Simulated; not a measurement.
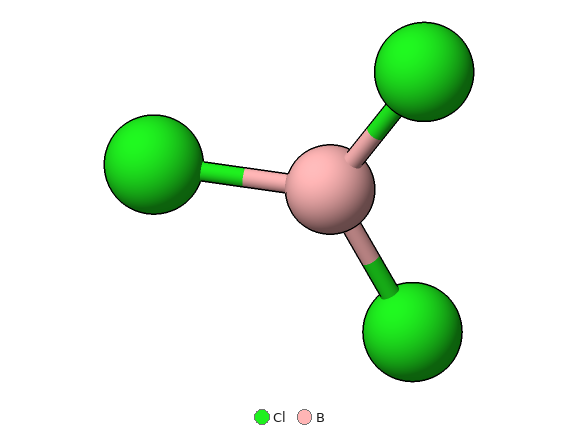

The geometry was computed by an optimisation with PBE0-D4/def2-TZVP. No frequency run is at hand to confirm it as a minimum. Level of theory: RKS PBE0-D4/def2-TZVPPD.

What does the calculation give?

The species is BCl₃.
- HOMO energy (Kohn–Sham orbital): −9.13 eV
- LUMO energy (Kohn–Sham orbital): −1.81 eV
- HOMO–LUMO gap: 7.32 eV

The PBE0-D4/def2-TZVPPD run behind this (4 atoms in its input) took 0.75 s of wall time on 11 threads of AMD EPYC 7R13. The host was shared, so the time is rough. The program was a development build.
